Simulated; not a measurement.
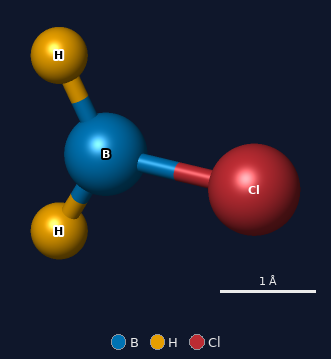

The starting structure (ball-and-stick view, seen at a tilt).

## BH2Cl: molecular dynamics (part 1 of 5)

BH2Cl, computed with RKS B3LYP-D4/STO-3G.

It belongs to a series of runs on one base structure; here: dynamics from the start.

## The program's output
```
Engine: dft, aarch64-unknown-linux-gnu
Functional definition: B3LYP
  parameter a0 = 0.2
  parameter ax = 0.72
  parameter ac = 0.81
  exchange = (1 - a0 - ax)*slater_x + ax*b88_x + a0*exact_x
  correlation = (1 - ac)*vwn_rpa_c + ac*lyp_c
209 factors; integrals over basis functions are off by at most 1.1e-5 eV
mean field evaluation 1: about -13086.1781 eV, gradient 1.4e1 eV
mean field evaluation 2: about -13085.8466 eV, gradient 1.8e1 eV
mean field evaluation 4: about -13087.0495 eV, gradient 9.5e-2 eV
mean field evaluation 8: about -13087.0249 eV, gradient 5.1e-5 eV
mean field -13087.02490917 eV, -480.9392947078 hartree, gradient 1.6e-5 eV, S^2 0.000000; 0 other end points of the search recorded, 0 dependent functions left out
the calculation of the forces begins
reference -13087.02503702 eV, -480.9392994065 hartree; 12, 12 occupied and 4, 4 virtual orbitals, 209 factors
md step     0: t =     0.00 fs  T =  2000.0 K  F+E_penalty+E_count = -13087.09058565 eV  E_kin = 0.517040 eV  conserved = -13086.57354565 eV  (20 SCF iters)
these checks for a lower state are left out or cut short: starts, cluster_reference, orbital_swaps, neighbouring_geometries, increment
209 factors; integrals over basis functions are off by at most 1.0e-5 eV
mean field evaluation 16: about -13087.0204 eV, gradient 3.0e-5 eV
mean field -13087.02041959 eV, -480.9391297187 hartree, gradient 3.7e-5 eV, S^2 0.000000; 0 other end points of the search recorded, 0 dependent functions left out
the calculation of the forces begins
reference -13087.02054775 eV, -480.9391344287 hartree; 12, 12 occupied and 4, 4 virtual orbitals, 209 factors
md step     1: t =     0.50 fs  T =  1982.6 K  F+E_penalty+E_count = -13087.08605785 eV  E_kin = 0.512552 eV  conserved = -13086.57350549 eV  (19 SCF iters, 3 dispersion substeps)
[... from here on the SCF iterations and repeated set-up lines of each step are left out, up to the last step ...]
md step     2: t =     1.00 fs  T =  1933.3 K  F+E_penalty+E_count = -13087.07322662 eV  E_kin = 0.499785 eV  conserved = -13086.57344178 eV  (20 SCF iters, 3 dispersion substeps)
md step     3: t =     1.50 fs  T =  1855.4 K  F+E_penalty+E_count = -13087.05300857 eV  E_kin = 0.479647 eV  conserved = -13086.57336194 eV  (18 SCF iters, 3 dispersion substeps)
md step     4: t =     2.00 fs  T =  1753.5 K  F+E_penalty+E_count = -13087.02658945 eV  E_kin = 0.453316 eV  conserved = -13086.57327388 eV  (19 SCF iters, 3 dispersion substeps)
md step     5: t =     2.50 fs  T =  1632.8 K  F+E_penalty+E_count = -13086.99530183 eV  E_kin = 0.422117 eV  conserved = -13086.57318455 eV  (19 SCF iters, 3 dispersion substeps)
md step     6: t =     3.00 fs  T =  1498.6 K  F+E_penalty+E_count = -13086.96051286 eV  E_kin = 0.387413 eV  conserved = -13086.57310017 eV  (19 SCF iters, 3 dispersion substeps)
md step     7: t =     3.50 fs  T =  1355.8 K  F+E_penalty+E_count = -13086.92353204 eV  E_kin = 0.350508 eV  conserved = -13086.57302411 eV  (19 SCF iters, 3 dispersion substeps)
md step     8: t =     4.00 fs  T =  1209.2 K  F+E_penalty+E_count = -13086.88555171 eV  E_kin = 0.312594 eV  conserved = -13086.57295798 eV  (19 SCF iters, 3 dispersion substeps)
md step     9: t =     4.50 fs  T =  1062.6 K  F+E_penalty+E_count = -13086.84761668 eV  E_kin = 0.274715 eV  conserved = -13086.57290197 eV  (19 SCF iters, 3 dispersion substeps)
md step    10: t =     5.00 fs  T =   919.7 K  F+E_penalty+E_count = -13086.81061883 eV  E_kin = 0.237764 eV  conserved = -13086.57285502 eV  (19 SCF iters, 3 dispersion substeps)
md step    11: t =     5.50 fs  T =   783.3 K  F+E_penalty+E_count = -13086.77530927 eV  E_kin = 0.202494 eV  conserved = -13086.57281570 eV  (18 SCF iters, 3 dispersion substeps)
md step    12: t =     6.00 fs  T =   655.8 K  F+E_penalty+E_count = -13086.74231862 eV  E_kin = 0.169536 eV  conserved = -13086.57278256 eV  (20 SCF iters, 3 dispersion substeps)
md step    13: t =     6.50 fs  T =   539.3 K  F+E_penalty+E_count = -13086.71217860 eV  E_kin = 0.139424 eV  conserved = -13086.57275443 eV  (17 SCF iters, 3 dispersion substeps)
md step    14: t =     7.00 fs  T =   435.6 K  F+E_penalty+E_count = -13086.68534057 eV  E_kin = 0.112610 eV  conserved = -13086.57273047 eV  (17 SCF iters, 3 dispersion substeps)
md step    15: t =     7.50 fs  T =   346.1 K  F+E_penalty+E_count = -13086.66218922 eV  E_kin = 0.089479 eV  conserved = -13086.57271016 eV  (17 SCF iters, 3 dispersion substeps)
md step    16: t =     8.00 fs  T =   272.2 K  F+E_penalty+E_count = -13086.64305174 eV  E_kin = 0.070359 eV  conserved = -13086.57269316 eV  (17 SCF iters, 3 dispersion substeps)
md step    17: t =     8.50 fs  T =   214.8 K  F+E_penalty+E_count = -13086.62820367 eV  E_kin = 0.055524 eV  conserved = -13086.57267926 eV  (18 SCF iters, 3 dispersion substeps)
md step    18: t =     9.00 fs  T =   174.9 K  F+E_penalty+E_count = -13086.61787254 eV  E_kin = 0.045204 eV  conserved = -13086.57266838 eV  (17 SCF iters, 3 dispersion substeps)
md step    19: t =     9.50 fs  T =   153.1 K  F+E_penalty+E_count = -13086.61223928 eV  E_kin = 0.039579 eV  conserved = -13086.57266054 eV  (18 SCF iters, 3 dispersion substeps)
md step    20: t =    10.00 fs  T =   150.0 K  F+E_penalty+E_count = -13086.61143673 eV  E_kin = 0.038781 eV  conserved = -13086.57265610 eV  (18 SCF iters, 3 dispersion substeps)
md step    21: t =    10.50 fs  T =   165.9 K  F+E_penalty+E_count = -13086.61554307 eV  E_kin = 0.042887 eV  conserved = -13086.57265580 eV  (18 SCF iters, 3 dispersion substeps)
md step    22: t =    11.00 fs  T =   200.8 K  F+E_penalty+E_count = -13086.62456864 eV  E_kin = 0.051908 eV  conserved = -13086.57266092 eV  (18 SCF iters, 3 dispersion substeps)
md step    23: t =    11.50 fs  T =   254.4 K  F+E_penalty+E_count = -13086.63843494 eV  E_kin = 0.065762 eV  conserved = -13086.57267316 eV  (17 SCF iters, 3 dispersion substeps)
md step    24: t =    12.00 fs  T =   325.9 K  F+E_penalty+E_count = -13086.65694762 eV  E_kin = 0.084253 eV  conserved = -13086.57269437 eV  (17 SCF iters, 3 dispersion substeps)
md step    25: t =    12.50 fs  T =   414.1 K  F+E_penalty+E_count = -13086.67976767 eV  E_kin = 0.107042 eV  conserved = -13086.57272612 eV  (18 SCF iters, 3 dispersion substeps)
md step    26: t =    13.00 fs  T =   516.9 K  F+E_penalty+E_count = -13086.70638849 eV  E_kin = 0.133619 eV  conserved = -13086.57276928 eV  (17 SCF iters, 3 dispersion substeps)
md step    27: t =    13.50 fs  T =   631.7 K  F+E_penalty+E_count = -13086.73612621 eV  E_kin = 0.163303 eV  conserved = -13086.57282273 eV  (17 SCF iters, 3 dispersion substeps)
md step    28: t =    14.00 fs  T =   755.3 K  F+E_penalty+E_count = -13086.76813409 eV  E_kin = 0.195250 eV  conserved = -13086.57288438 eV  (20 SCF iters, 3 dispersion substeps)
md step    29: t =    14.50 fs  T =   883.8 K  F+E_penalty+E_count = -13086.80143982 eV  E_kin = 0.228489 eV  conserved = -13086.57295048 eV  (19 SCF iters, 3 dispersion substeps)
md step    30: t =    15.00 fs  T =  1013.4 K  F+E_penalty+E_count = -13086.83500522 eV  E_kin = 0.261989 eV  conserved = -13086.57301657 eV  (19 SCF iters, 3 dispersion substeps)
md step    31: t =    15.50 fs  T =  1140.0 K  F+E_penalty+E_count = -13086.86779551 eV  E_kin = 0.294717 eV  conserved = -13086.57307845 eV  (19 SCF iters, 3 dispersion substeps)
md step    32: t =    16.00 fs  T =  1259.9 K  F+E_penalty+E_count = -13086.89884358 eV  E_kin = 0.325709 eV  conserved = -13086.57313426 eV  (19 SCF iters, 3 dispersion substeps)
md step    33: t =    16.50 fs  T =  1369.7 K  F+E_penalty+E_count = -13086.92728848 eV  E_kin = 0.354105 eV  conserved = -13086.57318303 eV  (19 SCF iters, 3 dispersion substeps)
md step    34: t =    17.00 fs  T =  1466.7 K  F+E_penalty+E_count = -13086.95238591 eV  E_kin = 0.379159 eV  conserved = -13086.57322670 eV  (19 SCF iters, 3 dispersion substeps)
md step    35: t =    17.50 fs  T =  1548.1 K  F+E_penalty+E_count = -13086.97348549 eV  E_kin = 0.400217 eV  conserved = -13086.57326835 eV  (19 SCF iters, 3 dispersion substeps)
md step    36: t =    18.00 fs  T =  1611.8 K  F+E_penalty+E_count = -13086.98999199 eV  E_kin = 0.416682 eV  conserved = -13086.57330965 eV  (19 SCF iters, 3 dispersion substeps)
md step    37: t =    18.50 fs  T =  1655.5 K  F+E_penalty+E_count = -13087.00133668 eV  E_kin = 0.427986 eV  conserved = -13086.57335100 eV  (19 SCF iters, 3 dispersion substeps)
md step    38: t =    19.00 fs  T =  1677.2 K  F+E_penalty+E_count = -13087.00697654 eV  E_kin = 0.433587 eV  conserved = -13086.57338947 eV  (19 SCF iters, 3 dispersion substeps)
md step    39: t =    19.50 fs  T =  1675.0 K  F+E_penalty+E_count = -13087.00643913 eV  E_kin = 0.433020 eV  conserved = -13086.57341917 eV  (18 SCF iters, 3 dispersion substeps)
md step    40: t =    20.00 fs  T =  1647.8 K  F+E_penalty+E_count = -13086.99940916 eV  E_kin = 0.425977 eV  conserved = -13086.57343251 eV  (20 SCF iters, 3 dispersion substeps)
md step    41: t =    20.50 fs  T =  1595.3 K  F+E_penalty+E_count = -13086.98583895 eV  E_kin = 0.412417 eV  conserved = -13086.57342214 eV  (18 SCF iters, 3 dispersion substeps)
md step    42: t =    21.00 fs  T =  1518.9 K  F+E_penalty+E_count = -13086.96605368 eV  E_kin = 0.392671 eV  conserved = -13086.57338282 eV  (18 SCF iters, 3 dispersion substeps)
md step    43: t =    21.50 fs  T =  1421.6 K  F+E_penalty+E_count = -13086.94082249 eV  E_kin = 0.367509 eV  conserved = -13086.57331368 eV  (18 SCF iters, 3 dispersion substeps)
md step    44: t =    22.00 fs  T =  1308.0 K  F+E_penalty+E_count = -13086.91136959 eV  E_kin = 0.338152 eV  conserved = -13086.57321781 eV  (19 SCF iters, 3 dispersion substeps)
md step    45: t =    22.50 fs  T =  1184.5 K  F+E_penalty+E_count = -13086.87931902 eV  E_kin = 0.306216 eV  conserved = -13086.57310282 eV  (19 SCF iters, 3 dispersion substeps)
md step    46: t =    23.00 fs  T =  1058.3 K  F+E_penalty+E_count = -13086.84657359 eV  E_kin = 0.273594 eV  conserved = -13086.57297912 eV  (19 SCF iters, 3 dispersion substeps)
md step    47: t =    23.50 fs  T =   937.2 K  F+E_penalty+E_count = -13086.81514716 eV  E_kin = 0.242287 eV  conserved = -13086.57285973 eV  (20 SCF iters, 3 dispersion substeps)
md step    48: t =    24.00 fs  T =   828.6 K  F+E_penalty+E_count = -13086.78696969 eV  E_kin = 0.214213 eV  conserved = -13086.57275658 eV  (19 SCF iters, 3 dispersion substeps)
md step    49: t =    24.50 fs  T =   738.9 K  F+E_penalty+E_count = -13086.76369912 eV  E_kin = 0.191019 eV  conserved = -13086.57267998 eV  (19 SCF iters, 3 dispersion substeps)
md step    50: t =    25.00 fs  T =   672.8 K  F+E_penalty+E_count = -13086.74656305 eV  E_kin = 0.173926 eV  conserved = -13086.57263671 eV  (20 SCF iters, 3 dispersion substeps)
md step    51: t =    25.50 fs  T =   632.9 K  F+E_penalty+E_count = -13086.73625475 eV  E_kin = 0.163626 eV  conserved = -13086.57262917 eV  (20 SCF iters, 3 dispersion substeps)
md step    52: t =    26.00 fs  T =   619.8 K  F+E_penalty+E_count = -13086.73289723 eV  E_kin = 0.160242 eV  conserved = -13086.57265515 eV  (19 SCF iters, 3 dispersion substeps)
md step    53: t =    26.50 fs  T =   631.9 K  F+E_penalty+E_count = -13086.73607855 eV  E_kin = 0.163370 eV  conserved = -13086.57270864 eV  (20 SCF iters, 3 dispersion substeps)
md step    54: t =    27.00 fs  T =   666.0 K  F+E_penalty+E_count = -13086.74494774 eV  E_kin = 0.172167 eV  conserved = -13086.57278041 eV  (19 SCF iters, 3 dispersion substeps)
md step    55: t =    27.50 fs  T =   717.5 K  F+E_penalty+E_count = -13086.75835336 eV  E_kin = 0.185492 eV  conserved = -13086.57286103 eV  (20 SCF iters, 3 dispersion substeps)
md step    56: t =    28.00 fs  T =   781.6 K  F+E_penalty+E_count = -13086.77499316 eV  E_kin = 0.202051 eV  conserved = -13086.57294192 eV  (20 SCF iters, 3 dispersion substeps)
md step    57: t =    28.50 fs  T =   853.1 K  F+E_penalty+E_count = -13086.79354941 eV  E_kin = 0.220532 eV  conserved = -13086.57301699 eV  (19 SCF iters, 3 dispersion substeps)
md step    58: t =    29.00 fs  T =   927.2 K  F+E_penalty+E_count = -13086.81278921 eV  E_kin = 0.239706 eV  conserved = -13086.57308311 eV  (19 SCF iters, 3 dispersion substeps)
md step    59: t =    29.50 fs  T =   999.9 K  F+E_penalty+E_count = -13086.83162310 eV  E_kin = 0.258485 eV  conserved = -13086.57313827 eV  (18 SCF iters, 3 dispersion substeps)
md step    60: t =    30.00 fs  T =  1067.4 K  F+E_penalty+E_count = -13086.84913641 eV  E_kin = 0.275954 eV  conserved = -13086.57318227 eV  (18 SCF iters, 3 dispersion substeps)
md step    61: t =    30.50 fs  T =  1127.2 K  F+E_penalty+E_count = -13086.86460534 eV  E_kin = 0.291392 eV  conserved = -13086.57321338 eV  (18 SCF iters, 3 dispersion substeps)
md step    62: t =    31.00 fs  T =  1177.1 K  F+E_penalty+E_count = -13086.87752133 eV  E_kin = 0.304291 eV  conserved = -13086.57322991 eV  (19 SCF iters, 3 dispersion substeps)
md step    63: t =    31.50 fs  T =  1216.1 K  F+E_penalty+E_count = -13086.88761858 eV  E_kin = 0.314388 eV  conserved = -13086.57323037 eV  (19 SCF iters, 3 dispersion substeps)
md step    64: t =    32.00 fs  T =  1244.3 K  F+E_penalty+E_count = -13086.89489095 eV  E_kin = 0.321675 eV  conserved = -13086.57321570 eV  (19 SCF iters, 3 dispersion substeps)
md step    65: t =    32.50 fs  T =  1262.5 K  F+E_penalty+E_count = -13086.89956993 eV  E_kin = 0.326379 eV  conserved = -13086.57319064 eV  (19 SCF iters, 3 dispersion substeps)
md step    66: t =    33.00 fs  T =  1272.2 K  F+E_penalty+E_count = -13086.90204538 eV  E_kin = 0.328882 eV  conserved = -13086.57316346 eV  (19 SCF iters, 3 dispersion substeps)
md step    67: t =    33.50 fs  T =  1274.9 K  F+E_penalty+E_count = -13086.90273471 eV  E_kin = 0.329591 eV  conserved = -13086.57314373 eV  (19 SCF iters, 3 dispersion substeps)
md step    68: t =    34.00 fs  T =  1271.8 K  F+E_penalty+E_count = -13086.90193477 eV  E_kin = 0.328796 eV  conserved = -13086.57313876 eV  (19 SCF iters, 3 dispersion substeps)
md step    69: t =    34.50 fs  T =  1263.2 K  F+E_penalty+E_count = -13086.89970751 eV  E_kin = 0.326556 eV  conserved = -13086.57315140 eV  (19 SCF iters, 3 dispersion substeps)
md step    70: t =    35.00 fs  T =  1248.1 K  F+E_penalty+E_count = -13086.89584044 eV  E_kin = 0.322663 eV  conserved = -13086.57317781 eV  (19 SCF iters, 3 dispersion substeps)
md step    71: t =    35.50 fs  T =  1225.0 K  F+E_penalty+E_count = -13086.88990219 eV  E_kin = 0.316693 eV  conserved = -13086.57320938 eV  (20 SCF iters, 3 dispersion substeps)
md step    72: t =    36.00 fs  T =  1191.9 K  F+E_penalty+E_count = -13086.88137332 eV  E_kin = 0.308138 eV  conserved = -13086.57323532 eV  (20 SCF iters, 3 dispersion substeps)
md step    73: t =    36.50 fs  T =  1147.2 K  F+E_penalty+E_count = -13086.86981183 eV  E_kin = 0.296566 eV  conserved = -13086.57324551 eV  (20 SCF iters, 3 dispersion substeps)
md step    74: t =    37.00 fs  T =  1089.9 K  F+E_penalty+E_count = -13086.85500662 eV  E_kin = 0.281772 eV  conserved = -13086.57323413 eV  (20 SCF iters, 3 dispersion substeps)
md step    75: t =    37.50 fs  T =  1020.7 K  F+E_penalty+E_count = -13086.83707771 eV  E_kin = 0.263878 eV  conserved = -13086.57319943 eV  (20 SCF iters, 3 dispersion substeps)
md step    76: t =    38.00 fs  T =   941.4 K  F+E_penalty+E_count = -13086.81651004 eV  E_kin = 0.243366 eV  conserved = -13086.57314362 eV  (17 SCF iters, 3 dispersion substeps)
md step    77: t =    38.50 fs  T =   855.1 K  F+E_penalty+E_count = -13086.79412250 eV  E_kin = 0.221050 eV  conserved = -13086.57307208 eV  (17 SCF iters, 3 dispersion substeps)
md step    78: t =    39.00 fs  T =   765.9 K  F+E_penalty+E_count = -13086.77098846 eV  E_kin = 0.197997 eV  conserved = -13086.57299181 eV  (17 SCF iters, 3 dispersion substeps)
md step    79: t =    39.50 fs  T =   678.6 K  F+E_penalty+E_count = -13086.74833036 eV  E_kin = 0.175420 eV  conserved = -13086.57290986 eV  (17 SCF iters, 3 dispersion substeps)
md step    80: t =    40.00 fs  T =   597.9 K  F+E_penalty+E_count = -13086.72740994 eV  E_kin = 0.154577 eV  conserved = -13086.57283251 eV  (18 SCF iters, 3 dispersion substeps)
md step    81: t =    40.50 fs  T =   528.6 K  F+E_penalty+E_count = -13086.70942889 eV  E_kin = 0.136664 eV  conserved = -13086.57276468 eV  (17 SCF iters, 3 dispersion substeps)
md step    82: t =    41.00 fs  T =   474.8 K  F+E_penalty+E_count = -13086.69544925 eV  E_kin = 0.122739 eV  conserved = -13086.57270975 eV  (17 SCF iters, 3 dispersion substeps)
md step    83: t =    41.50 fs  T =   439.7 K  F+E_penalty+E_count = -13086.68633671 eV  E_kin = 0.113667 eV  conserved = -13086.57266976 eV  (17 SCF iters, 3 dispersion substeps)
md step    84: t =    42.00 fs  T =   425.8 K  F+E_penalty+E_count = -13086.68272527 eV  E_kin = 0.110080 eV  conserved = -13086.57264561 eV  (17 SCF iters, 3 dispersion substeps)
md step    85: t =    42.50 fs  T =   434.6 K  F+E_penalty+E_count = -13086.68499907 eV  E_kin = 0.112361 eV  conserved = -13086.57263757 eV  (17 SCF iters, 3 dispersion substeps)
md step    86: t =    43.00 fs  T =   466.7 K  F+E_penalty+E_count = -13086.69328524 eV  E_kin = 0.120640 eV  conserved = -13086.57264561 eV  (16 SCF iters, 3 dispersion substeps)
md step    87: t =    43.50 fs  T =   521.4 K  F+E_penalty+E_count = -13086.70745212 eV  E_kin = 0.134782 eV  conserved = -13086.57266972 eV  (16 SCF iters, 3 dispersion substeps)
md step    88: t =    44.00 fs  T =   597.2 K  F+E_penalty+E_count = -13086.72710796 eV  E_kin = 0.154398 eV  conserved = -13086.57271011 eV  (16 SCF iters, 3 dispersion substeps)
md step    89: t =    44.50 fs  T =   691.7 K  F+E_penalty+E_count = -13086.75159801 eV  E_kin = 0.178831 eV  conserved = -13086.57276711 eV  (16 SCF iters, 3 dispersion substeps)
md step    90: t =    45.00 fs  T =   801.3 K  F+E_penalty+E_count = -13086.78000138 eV  E_kin = 0.207161 eV  conserved = -13086.57284082 eV  (17 SCF iters, 3 dispersion substeps)
md step    91: t =    45.50 fs  T =   921.4 K  F+E_penalty+E_count = -13086.81113352 eV  E_kin = 0.238203 eV  conserved = -13086.57293050 eV  (19 SCF iters, 3 dispersion substeps)
md step    92: t =    46.00 fs  T =  1046.5 K  F+E_penalty+E_count = -13086.84356432 eV  E_kin = 0.270531 eV  conserved = -13086.57303365 eV  (19 SCF iters, 3 dispersion substeps)
md step    93: t =    46.50 fs  T =  1170.2 K  F+E_penalty+E_count = -13086.87566473 eV  E_kin = 0.302520 eV  conserved = -13086.57314514 eV  (19 SCF iters, 3 dispersion substeps)
md step    94: t =    47.00 fs  T =  1285.9 K  F+E_penalty+E_count = -13086.90569454 eV  E_kin = 0.332438 eV  conserved = -13086.57325646 eV  (19 SCF iters, 3 dispersion substeps)
md step    95: t =    47.50 fs  T =  1387.1 K  F+E_penalty+E_count = -13086.93194023 eV  E_kin = 0.358584 eV  conserved = -13086.57335601 eV  (19 SCF iters, 3 dispersion substeps)
md step    96: t =    48.00 fs  T =  1467.9 K  F+E_penalty+E_count = -13086.95289920 eV  E_kin = 0.379469 eV  conserved = -13086.57343007 eV  (20 SCF iters, 3 dispersion substeps)
md step    97: t =    48.50 fs  T =  1524.2 K  F+E_penalty+E_count = -13086.96749159 eV  E_kin = 0.394026 eV  conserved = -13086.57346537 eV  (18 SCF iters, 3 dispersion substeps)
md step    98: t =    49.00 fs  T =  1554.3 K  F+E_penalty+E_count = -13086.97526022 eV  E_kin = 0.401807 eV  conserved = -13086.57345298 eV  (19 SCF iters, 3 dispersion substeps)
md step    99: t =    49.50 fs  T =  1559.3 K  F+E_penalty+E_count = -13086.97650174 eV  E_kin = 0.403110 eV  conserved = -13086.57339138 eV  (20 SCF iters, 3 dispersion substeps)
md step   100: t =    50.00 fs  T =  1543.3 K  F+E_penalty+E_count = -13086.97227337 eV  E_kin = 0.398982 eV  conserved = -13086.57329103 eV  (20 SCF iters, 3 dispersion substeps)
md step   101: t =    50.50 fs  T =  1512.7 K  F+E_penalty+E_count = -13086.96422759 eV  E_kin = 0.391055 eV  conserved = -13086.57317244 eV  (18 SCF iters, 3 dispersion substeps)
md step   102: t =    51.00 fs  T =  1474.6 K  F+E_penalty+E_count = -13086.95428354 eV  E_kin = 0.381219 eV  conserved = -13086.57306438 eV  (19 SCF iters, 3 dispersion substeps)
md step   103: t =    51.50 fs  T =  1435.8 K  F+E_penalty+E_count = -13086.94418799 eV  E_kin = 0.371193 eV  conserved = -13086.57299511 eV  (19 SCF iters, 3 dispersion substeps)
md step   104: t =    52.00 fs  T =  1400.7 K  F+E_penalty+E_count = -13086.93508433 eV  E_kin = 0.362100 eV  conserved = -13086.57298386 eV  (20 SCF iters, 3 dispersion substeps)
md step   105: t =    52.50 fs  T =  1370.1 K  F+E_penalty+E_count = -13086.92722036 eV  E_kin = 0.354186 eV  conserved = -13086.57303398 eV  (19 SCF iters, 3 dispersion substeps)
```

Run time: the B3LYP-D4/STO-3G dynamics run behind this (4 atoms in its input) took 55 s of wall time on one thread of Arm Neoverse V1, with a peak memory of 0.072 GiB. Launch command: `dft run input.yaml --threads 1 --pin off --max-ram 2048MiB --backend cpu --events-out ev --progress --plain --runs-dir out`. The host was shared, and the program was a development build.
